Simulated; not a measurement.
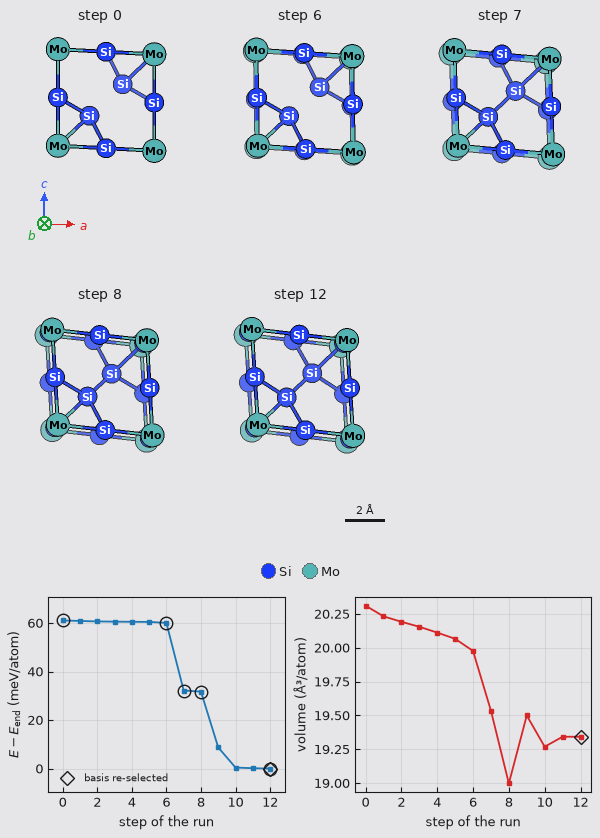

Frames of a relaxation of solid Si₅Mo (a generated structure, set up in R-3m), marked on the history of the run. The picture is a ball-and-stick view of the cell of the calculation, seen along the b axis.

Method: DFT PBE, scalar-relativistic, plane waves, PAW. Set-up: plane-wave cutoff 420 eV; k-point mesh 12 × 12 × 12; occupations gaussian; smearing width 0.1 eV; no spin polarisation; cell and atoms relaxed; force threshold 0.01 eV/Å; at most 80 steps.

Question: What happens along the run?

Answer: The energy falls by 61.0 meV per atom in 11 accepted moves (12 points after the start). The largest force component goes from 0.061 to 0.0049 eV/Å. The pressure goes from −0.12 to 0.00 GPa. At 1 point the geometry stayed and the basis and grid were re-selected for the new cell (energy shift of 0.2 meV per atom at most each time). The largest moves relative to the cell, 0.13 Å, are those of Si atoms. Mo stays in place. Cell: a = b = c 4.964 → 4.955 Å (−0.2 %), α 92.9° → 99.5°, β 92.9° → 99.5°, γ 92.9° → 99.5°. Volume −4.8 %. Among the contacts that change: Si–Si 2.810 → 2.164 Å, Mo–Si 2.673 → 2.433 Å, Si–Si 2.457 → 2.521 Å, Mo–Si 2.482 → 2.478 Å. New near contacts form: Si–Si (2.81 → 2.16 Å). Bond angles that change, for instance: Si–Si–Mo 65.5° → 58.2°, Si–Si–Mo 114.5° → 121.8°, Si–Si–Si 94.1° → 97.2°. The space group stays R-3m (No. 166). The run took 6.4 min on 1 thread of Intel(R) Xeon(R) Processor @ 2.70GHz, with other jobs on the host, peak memory 0.74 GiB. Energy changes below include the shifts from bases selected anew. From step 0 to 6: Si atoms move most (0.06 Å), volume −1.6 %, energy −1.0 meV per atom. From step 6 to 7: Si atoms move most (0.07 Å), volume −2.2 %, energy −27.9 meV per atom. From step 7 to 8: Si atoms move most (0.08 Å), volume −2.8 %, energy −0.5 meV per atom. From step 8 to 12: Si atoms move most (0.07 Å), volume +1.8 %, energy −31.7 meV per atom.

| step | E − E(0), meV/atom | largest force component, eV/Å | pressure, GPa | volume, Å³/atom | note |
| --- | --- | --- | --- | --- | --- |
| 0 | 0.00 | 0.0606 | -0.12 | 20.311 |  |
| 1 | -0.21 | 0.0454 | 0.04 | 20.232 |  |
| 2 | -0.39 | 0.0418 | -0.21 | 20.192 |  |
| 3 | -0.49 | 0.0173 | -0.08 | 20.155 |  |
| 4 | -0.55 | 0.0071 | 0.02 | 20.112 |  |
| 5 | -0.60 | 0.0180 | 0.04 | 20.066 |  |
| 6 | -1.01 | 0.0589 | 0.02 | 19.977 |  |
| 7 | -28.86 | 0.4099 | -1.06 | 19.535 |  |
| 8 | -29.34 | 2.8895 | 2.02 | 18.998 |  |
| 9 | -52.32 | 0.9872 | -0.15 | 19.500 |  |
| 10 | -60.61 | 0.1758 | 0.39 | 19.269 |  |
| 11 | -60.86 | 0.0047 | -0.01 | 19.343 |  |
| 12 | -61.04 | 0.0049 | 0.00 | 19.343 | same geometry, new basis |
